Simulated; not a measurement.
# InP monolayer under uniaxial strain along the armchair direction, normal to a, with the width clamped, part 2 of 2

Aim: how do the optical modes of InP monolayer shift and split under this strain?

DFT PBE, scalar-relativistic, plane waves, PAW; PAW set soft_1.

So far. Step 3 (Tight relaxation): The largest force component left is 3.5e-4 meV/Å, within the tolerances set.

### 4. Modes at rest

The force constants come from the linear response of the density to a displacement.

The modes at rest are the reference of the series.

File input.yaml:

```yaml
crystal:
  lattice:
    - [4.2224802749, 0.0, 0.0]
    - [-2.1112401374, 3.6567751851, 0.0]
    - [0.0, 0.0, 24.8]
  atoms:
    - { symbol: In, position: [0.3333333333, 0.6666666667, 0.4131227579] }
    - { symbol: P, position: [0.6666666667, 0.3333333333, 0.393328855] }
  periodic: [true, true, false]
kpoints:
  mp_grid: { grid: [9, 9, 1] }
hamiltonian:
  xc: pbe
  pseudopotentials: { kind: paw, paw: { folder: soft_1 } }
scf:
  occupations: { method: fixed }
output:
  eigenvalues: true
phonons:
  method: dfpt
```

Command:

```
$ dft run input.yaml --threads 4 --pin off --max-ram 16384MiB --backend cpu --events-out ev --progress --plain --runs-dir out
```

Numbers of over 12 decimals in the logs are rounded to 6 here.

Log:

```text
[...]
Crystal: 2 atoms, lattice volume = 382.928 Å³
Basis set: ecut = 420 eV, 7445 PW (Γ), exchange–correlation on 60×60×360 points (8 copies of the dense FFT grid, shifted against one another)
Bands: 13, of which v1, the nominal top of the filled ones, is band 9 counted from 1 (8 counted from 0)
Symmetry: 6 space group operations
k-points: 25 of 81 (irreducible under 2 space group operations, time reversal used)
[...]
SCF iter   1: F=—  HF=-6353.862518 eV  |F-HF|=—  |Δ(HF+E_count)|=         —  Δρ=1.58e-2  dr2=2.50e0  ethr=3.10e-3  ⟨swp⟩=7.4  Hψ=2285  notcnv=0  defer=50
[...]
SCF iter  12: F=-6353.205383 eV  HF=-6353.205383 eV  |F-HF|=9.09e-12  |Δ(HF+E_count)|=  8.91e-11  Δρ=4.95e-8  dr2=3.20e-11  ethr=1.00e-12  ⟨swp⟩=22.0  Hψ=3664  notcnv=0
SCF 1 converged in 12 iterations: F = -6353.205383 eV  dr2 = 3.20e-11
[...]
DFPT response loops at Γ: preconditioner auto → none (the input reference at scf.mixing.eps_inf says where Resta's filter doesn't serve); β = 0.50; Broyden in place of MSR1
SCF converged after 12 iterations
Free energy (F): -6353.205383 eV
[...]
Internal energy: -6353.205383 eV  (E = F + TS)
E sigma→0 (E₀):  -6353.205383 eV
Fermi energy:    -5.152551 eV
[...]
--- Band table (eV; the first three rows and the last of 25) ---
  k-point 0: bands = [... 5 lower, -15.2166, -7.0977, -5.3696, -5.3696, -4.1164, -1.6056, -0.2140, -0.2140]
  k-point 1: bands = [... 5 lower, -15.1134, -7.1756, -6.2158, -5.5687, -3.3023, -1.4916 (-1.4918°), -0.3899, -0.0766]
  k-point 2: bands = [... 5 lower, -14.8172, -8.1483, -6.3760, -5.9956, -2.7403, -1.5258 (-1.5257°), -0.1613, 0.2576]
  k-point 24: bands = [... 5 lower, -14.1606, -9.6532, -7.2688, -5.6880, -2.5705, -0.7013 (-0.7013°), -0.0001, 0.8652]
  ° read free of the cell's end (the report's vacuum.weakly_bound_levels)
--- Phonons (Γ-DFPT): 4 representative perturbations + reference, on 25 of 81 k-points (Σ response iterations 16) ---
  k mesh reduced under 2 symmetry operations, with k and −k counted as one. Each operation leaves every solved perturbation unchanged. A smaller set is not used because it would not reduce the number of displacements times k-points to solve
  ASR residual: 8.839e-5 → 0.000e0 eV/Å²; symmetrization residual: 1.067e-5 eV/Å²
  ASR residual per site (eV/Å²): 5.59e-6 8.84e-5
  Γ frequencies (cm⁻¹): 0.00 0.00 0.00 129.86 333.47 333.47
  non-analytic LO–TO correction: not included (Born effective charges unavailable; polar crystals: no LO–TO splitting at Γ)
```

The job ended after 16 s (4 threads of Arm Neoverse V2, shared host; peak memory 0.98 GiB).

Reading the cycles: dr2 is the Hartree energy of the density residual (eV), the measure of convergence; HF is the Harris–Foulkes estimate of the energy, which meets the free energy F at convergence.

This step gave:

```yaml
sum_rule_residual_before_enforcement: 8.84e-5 eV/Å²
point_group: 3m
highest_optical_mode_at_the_zone_centre_no_lo_to_term: 333.5 cm⁻¹
lowest_optical_zone_centre_mode: 129.9 cm⁻¹
```

Without the LO-TO term. Patterns of degenerate modes are one choice out of their space. The modes at Γ (shares of kinetic energy by element, %):

```csv
mode,frequency (cm⁻¹),symmetry,In %,P %
1,0.0,acoustic,79,21
2,0.0,acoustic,79,21
3,0.0,acoustic,79,21
4,129.9,A1,21,79
5,333.5,E,21,79
6,333.5,E,21,79
```

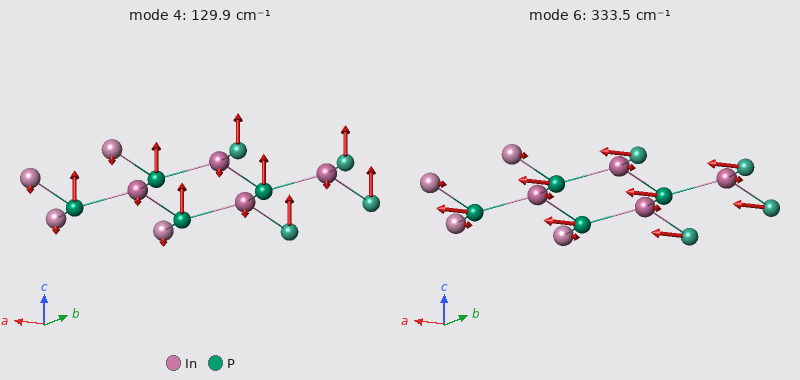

Displacement patterns of modes 4 and 6 at Γ; arrows are exaggerated. 2×2×1 cells are drawn. Some periodic images of atoms are drawn too.

Before it was imposed, the acoustic sum rule was missed by 8.8e-5 eV/Å². Small misses are needed for a sound result but don't prove that mesh and cutoff are converged. The lowest optical mode is real, 130 cm⁻¹.

### 5. Relaxation of a member: uniaxial strain of +5 % along the armchair direction, normal to a, with the width clamped

The cell takes a uniaxial strain of +5 % along the armchair direction, normal to a, with the width clamped. The cell is held, and the atoms relax in it.

input.yaml, the sections that differ from step 4:

```yaml
crystal:
  lattice:
    - [4.2224802749, 0.0, 0.0]
    - [-2.1112401374, 3.8396139445, 0.0]
    - [0.0, 0.0, 24.8]
  atoms:
    - { symbol: In, position: [0.3354783362, 0.6709566723, 0.4119548596] }
    - { symbol: P, position: [0.6645216638, 0.3290433277, 0.3944967533] }
  periodic: [true, true, false]
scf:
  occupations: { method: gaussian, width: 0.02 }
output:
  forces: true
  stress: true
  eigenvalues: true
relax:
  adjacent_minimum: "off"
  f_tol: 0.001
  max_steps: 60
# kpoints, hamiltonian: as in step 4
# phonons: removed
```

Log:

```text
[...]
--- Relaxed structure (3 steps of the walk, 3 accepted, 0 SCFs on fresh bases) ---
  F+E_penalty+E_count = -6353.15118852 eV   max|allowed force component| = 6.376e-4 eV/Å
  cell:  # Å, volume = 402.0748 Å³
    - [4.2224802749, -2.7492811273229622e-11, 0.0]
    - [-2.111240137425, 3.839614, 0.0]
    - [0.0, 0.0, 24.8]
  atoms:
    - { symbol: In, position: [0.335887, 0.671774, 0.411746] }
    - { symbol: P, position: [0.664113, 0.328226, 0.394706] }
[key lines of the parts left out:]
SCF converged after 6 iterations
Free energy (F): -6353.151189 eV
Fermi energy:    -4.901229 eV
P = ½ c Tr σ = -1.4924 N/m
```

Run time: 11 s. Hardware: 4 threads; peak memory 0.65 GiB; 43 s of CPU time.

Relaxation path:

```csv
step,energy less that of the first step (eV),largest force component (eV/Å)
1,0.0000,0.0487
2,-0.0002,0.0041
3,-0.0002,0.0006
```

The run keeps the 2 symmetry operations that it works with, so distortions that break them were not tested.

Final coordinates:

```xyz
2
Lattice="4.2225 0.0000 0.0000 -2.1112 3.8396 0.0000 0.0000 0.0000 24.8000" Properties=species:S:1:pos:R:3
In    0.0000    2.5794   10.2113
P     2.1112    1.2603    9.7887
```

Numbers from this step:

```yaml
gap_on_the_k_mesh: 0.4610 eV
area_per_atom: 8.106 Å²
```

The largest force component left is 0.64 meV/Å.

### 6. Modes of this member: uniaxial strain of +5 % along the armchair direction, normal to a, with the width clamped

The zone-centre modes follow for uniaxial strain of +5 % along the armchair direction, normal to a, with the width clamped.

input.yaml, the sections that differ from step 5:

```yaml
crystal:
  lattice:
    - [4.2224802749, 0.0, 0.0]
    - [-2.1112401374, 3.8396139445, 0.0]
    - [0.0, 0.0, 24.8]
  atoms:
    - { symbol: In, position: [0.3358868415, 0.671773683, 0.4117459014] }
    - { symbol: P, position: [0.6641131585, 0.328226317, 0.3947057115] }
  periodic: [true, true, false]
scf:
  occupations: { method: fixed }
output:
  eigenvalues: true
phonons:
  method: dfpt
# kpoints, hamiltonian: as in step 5
# relax: removed
```

Log:

```text
zone centre: on kpoints.mp_grid the ground state, and the responses unless they are solved on pairs of k-points, stand on 25 of the mesh's 81 k-points, reduced under 2 symmetry operations, with k and −k counted as one. Each operation leaves every solved displacement unchanged or reverses it
[...]
Crystal: 2 atoms, lattice volume = 402.075 Å³
Basis set: ecut = 420 eV, 7877 PW (Γ), exchange–correlation on 60×60×360 points (8 copies of the dense FFT grid, shifted against one another)
Bands: 13, of which v1, the nominal top of the filled ones, is band 9 counted from 1 (8 counted from 0)
Symmetry: 2 space group operations
k-points: 25 of 81 (time reversal used)
[...]
SCF iter   1: F=—  HF=-6353.784462 eV  |F-HF|=—  |Δ(HF+E_count)|=         —  Δρ=1.52e-2  dr2=2.41e0  ethr=3.10e-3  ⟨swp⟩=6.8  Hψ=2192  notcnv=0  defer=50
[...]
SCF iter  10: F=-6353.151189 eV  HF=-6353.151189 eV  |F-HF|=8.09e-11  |Δ(HF+E_count)|=  8.19e-11  Δρ=1.26e-7  dr2=7.19e-11  ethr=1.00e-12  ⟨swp⟩=22.9  Hψ=4522  notcnv=0
SCF 1 converged in 10 iterations: F = -6353.151189 eV  dr2 = 7.19e-11
[...]
SCF converged after 10 iterations
Free energy (F): -6353.151189 eV
[...]
Internal energy: -6353.151189 eV  (E = F + TS)
E sigma→0 (E₀):  -6353.151189 eV
Fermi energy:    -5.132050 eV
[...]
--- Band table (eV; the first three rows and the last of 25) ---
  k-point 0: bands = [... 5 lower, -15.0841, -6.9502, -5.7217, -5.3918, -4.6710, -1.5091 (-1.5092°), -0.5053, -0.3575]
  k-point 1: bands = [... 5 lower, -14.9969, -7.2282, -6.3778, -5.5587, -3.7391, -1.4306 (-1.4307°), -0.6480, -0.0266]
  k-point 2: bands = [... 5 lower, -14.7486, -8.3877, -6.2914, -5.9217, -2.9190, -1.5242 (-1.5241°), -0.4446, 0.0785]
  k-point 24: bands = [... 5 lower, -14.0936, -9.6641, -7.3270, -5.5849, -2.6410, -1.3627, -0.4070, 0.7377]
  ° read free of the cell's end (the report's vacuum.weakly_bound_levels)
[...]
ASR residual: 1.073e-4 → 0.000e0 eV/Å²; symmetrization residual: 2.011e-5 eV/Å²
  ASR residual per site (eV/Å²): 1.07e-4 1.04e-4
  Γ frequencies (cm⁻¹): 0.00 0.00 0.00 115.72 300.22 308.33
[...]
```

The job ended after 21 s (4 threads; peak memory 1 GiB).

Numbers from this step:

```
sum-rule residual before enforcement                    : 1.07e-4 eV/Å²
point group                                             : m
highest optical mode at the zone centre (no LO-TO term) : 308.3 cm⁻¹
lowest optical zone-centre mode                         : 115.7 cm⁻¹
```

Without the LO-TO term. Patterns of degenerate modes are one choice out of their space. The modes at Γ (shares of kinetic energy by element, %):

```csv
mode,frequency (cm⁻¹),symmetry,In %,P %
1,0.0,acoustic,79,21
2,0.0,acoustic,79,21
3,0.0,acoustic,79,21
4,115.7,A',21,79
5,300.2,A',21,79
6,308.3,A'',21,79
```

The lowest optical mode is real, 116 cm⁻¹, and the highest lies at 308.3 cm⁻¹.

For the highest optical mode at the zone centre (no LO-TO term), step 4 gave 333 cm⁻¹; this run, with strain 5 %, gives 308 cm⁻¹ (-8 %).

### 7. A member of the series: uniaxial strain of -3 % along the armchair direction, normal to a, with the width clamped

The cell takes a uniaxial strain of -3 % along the armchair direction, normal to a, with the width clamped. The cell is held, and the atoms relax in it.

input.yaml, the sections that differ from step 6:

```yaml
crystal:
  lattice:
    - [4.2224802749, 0.0, 0.0]
    - [-2.1112401374, 3.5470719296, 0.0]
    - [0.0, 0.0, 24.8]
  atoms:
    - { symbol: In, position: [0.3319775903, 0.6639551807, 0.4138851926] }
    - { symbol: P, position: [0.6680224097, 0.3360448193, 0.3925664203] }
  periodic: [true, true, false]
scf:
  occupations: { method: gaussian, width: 0.02 }
output:
  forces: true
  stress: true
  eigenvalues: true
relax:
  adjacent_minimum: "off"
  f_tol: 0.001
  max_steps: 60
# kpoints, hamiltonian: as in step 6
# phonons: removed
```

Log:

```text
[...]
Crystal: 2 atoms, lattice volume = 371.441 Å³
Basis set: ecut = 420 eV, 7211 PW (Γ), exchange–correlation on 60×60×360 points (8 copies of the dense FFT grid, shifted against one another)
Bands: 13, of which v1, the nominal top of the filled ones, is band 9 counted from 1 (8 counted from 0)
Symmetry: 2 space group operations
[...]
--- Relaxed structure (4 steps of the walk, 4 accepted, 0 SCFs on fresh bases) ---
  F+E_penalty+E_count = -6353.18479793 eV   max|allowed force component| = 2.919e-5 eV/Å
  cell:  # Å, volume = 371.4405 Å³
    - [4.2224802749, -2.9760259626340136e-11, 0.0]
    - [-2.111240137425, 3.547072, 0.0]
    - [0.0, 0.0, 24.8]
  atoms:
    - { symbol: In, position: [0.331230, 0.662461, 0.414297] }
    - { symbol: P, position: [0.668770, 0.337539, 0.392154] }
[key lines of the parts left out:]
SCF converged after 5 iterations
Free energy (F): -6353.184798 eV
Fermi energy:    -4.436277 eV
P = ½ c Tr σ = 1.0238 N/m
```

Run time: 13 s. Hardware: 4 threads; peak memory 0.64 GiB; 51 s of CPU time.

The steps of the relaxation:

```csv
step,energy less that of the first step (eV),largest force component (eV/Å)
1,0.0000,0.1197
2,-0.0009,0.0153
3,-0.0010,0.0015
4,-0.0010,0.0000
```

The run keeps the 2 symmetry operations that it works with, so distortions that break them were not tested.

The atoms that moved most (Å):

```csv
atom,dx,dy,dz,length
In1,0.000,-0.005,0.010,0.012
P2,0.000,0.005,-0.010,0.012
```

Final coordinates:

```
In P
1.0
     4.22248    0.00000    0.00000
    -2.11124    3.54707    0.00000
     0.00000    0.00000   24.80000
In P
1 1
Direct
  0.33123 0.66246 0.41430
  0.66877 0.33754 0.39215
```

This step gave:

```
gap on the k-mesh : 1.319 eV
area per atom     : 7.489 Å²
```

The largest force component left is 0.029 meV/Å.

### 8. Zone-centre modes of the member: uniaxial strain of -3 % along the armchair direction, normal to a, with the width clamped

The zone-centre modes follow for uniaxial strain of -3 % along the armchair direction, normal to a, with the width clamped.

input.yaml, the sections that differ from step 7:

```yaml
crystal:
  lattice:
    - [4.2224802749, 0.0, 0.0]
    - [-2.1112401374, 3.5470719296, 0.0]
    - [0.0, 0.0, 24.8]
  atoms:
    - { symbol: In, position: [0.3312304334, 0.6624608668, 0.4142973545] }
    - { symbol: P, position: [0.6687695666, 0.3375391332, 0.3921542584] }
  periodic: [true, true, false]
scf:
  occupations: { method: fixed }
output:
  eigenvalues: true
phonons:
  method: dfpt
# kpoints, hamiltonian: as in step 7
# relax: removed
```

Log:

```text
[...]
Crystal: 2 atoms, lattice volume = 371.441 Å³
Basis set: ecut = 420 eV, 7211 PW (Γ), exchange–correlation on 60×60×360 points (8 copies of the dense FFT grid, shifted against one another)
Bands: 13, of which v1, the nominal top of the filled ones, is band 9 counted from 1 (8 counted from 0)
Symmetry: 2 space group operations
k-points: 25 of 81 (time reversal used)
[...]
k-point 2: bands = [... 5 lower, -14.8338, -7.9694, -6.4054, -6.0111, -2.6630, -1.5583 (-1.5583°), -0.0433, 0.3756]
  k-point 24: bands = [... 5 lower, -14.1789, -9.6165, -7.1796, -5.7508, -2.5884, -0.2472 (-0.2472°), 0.1677, 1.0102]
  ° read free of the cell's end (the report's vacuum.weakly_bound_levels)
[...]
ASR residual: 8.557e-5 → 0.000e0 eV/Å²; symmetrization residual: 2.506e-5 eV/Å²
  ASR residual per site (eV/Å²): 8.56e-5 6.95e-5
  Γ frequencies (cm⁻¹): 0.00 0.00 0.00 143.26 346.56 347.23
[...]
[key lines of the parts left out:]
SCF converged after 11 iterations
Free energy (F): -6353.184798 eV
Fermi energy:    -5.095927 eV
```

Run time: 20 s. Hardware: 4 threads; peak memory 0.97 GiB; 75 s of CPU time.

This step gave:

```
sum-rule residual before enforcement                    : 8.56e-5 eV/Å²
highest optical mode at the zone centre (no LO-TO term) : 347.2 cm⁻¹
lowest optical zone-centre mode                         : 143.3 cm⁻¹
```

Without the LO-TO term. Patterns of degenerate modes are one choice out of their space. Modes at Γ, with each element's share of the kinetic energy:

```csv
mode,frequency (cm⁻¹),symmetry,In %,P %
1,0.0,acoustic,79,21
2,0.0,acoustic,79,21
3,0.0,acoustic,79,21
4,143.3,A',21,79
5,346.6,A',21,79
6,347.2,A'',21,79
```

The lowest optical mode is real, 143 cm⁻¹, and the highest lies at 347.2 cm⁻¹.

Between step 4 and this run (strain -3 %) the value for the highest optical mode at the zone centre (no LO-TO term) moves from 333 cm⁻¹ to 347 cm⁻¹ (+4 %).

### 9. All members side by side

The members are set side by side, also those not shown above.

Energies are extrapolated to zero smearing, and E0 is that at rest; the cell is clamped and the atoms are relaxed. State of the crystal along the series:

```csv
strain (%),E - E0 (meV/atom),gap on mesh (eV)
-3,10.29,1.319
-2,4.558,1.272
-1,1.134,1.155
0,0,1.036
1,1.121,0.9174
2,4.454,0.7994
3,9.942,0.6846
4,17.52,0.571
5,27.1,0.461
```

Optical modes are counted from below at rest and tracked from member to member by their patterns, and modes that stay within 0.3 cm⁻¹ of each other stand once; labels, where given, are those at rest, then, where named, those of the strained cell; the cell is clamped and the atoms are relaxed. Optical modes along the series:

```csv
strain (%),optical mode 1 A1 to A' (cm⁻¹),optical mode 2 E to A' single part (cm⁻¹),optical mode 3 E to A'' single part (cm⁻¹)
-3,143.3,346.6,347.2
-2,138.5,342.8,342.8
-1,134,338.4,338.2
0,129.9,333.5,333.5
1,126.1,327.9,328.6
2,122.7,321.8,323.6
3,120,315.1,318.5
4,117.6,307.9,313.4
5,115.7,300.2,308.3
```

Value and slope at zero strain of a cubic (a lower polynomial where under five rows exist) through the rows within 2 % of rest. Slopes at rest:

```csv
mode,frequency (cm⁻¹),shift per percent of strain (cm⁻¹)
optical mode 1 A1 to A',129.9,-3.98
optical mode 2 E to A' single part,333.5,-5.27
optical mode 3 E to A'' single part,333.5,-4.81
```

### 10. Summary of results

* members: 9
* highest optical mode at the zone centre (no LO-TO term), at rest: 333.5 cm⁻¹
* optical mode 1 A1 to A', shift per percent: -3.98 cm⁻¹
* optical mode 2 E to A' single part, shift per percent: -5.27 cm⁻¹
* optical mode 3 E to A'' single part, shift per percent: -4.81 cm⁻¹

In words: The strain lowers the symmetry: the level at 333.5 cm⁻¹ splits, into 300.2 and 308.3 cm⁻¹ at +5 %. The fastest shift in the table of slopes is -5.3 cm⁻¹ for each percent (optical mode 2 E to A' single part). The width is clamped, so the contraction across the strain that a free sheet shows is left out. These are harmonic frequencies at zero temperature: anharmonic shifts, linewidths and thermal expansion are left out. The starting cell was built on a prototype and not taken from a measurement. Only the zone centre was solved, so an instability at another wavevector cannot show here. In a sheet the LO-TO splitting vanishes at the zone centre, so no such term is missing here.

[Logs are printed without paths, hosts, clocks, repeated set-up lines and the standing remarks that a program may print on its own settings, such as how far it seeks lower states.]

[Hosts, paths, dates, database ids (printed as entryN), source tags and the programs' standing remarks are cut or masked in the printed files.]
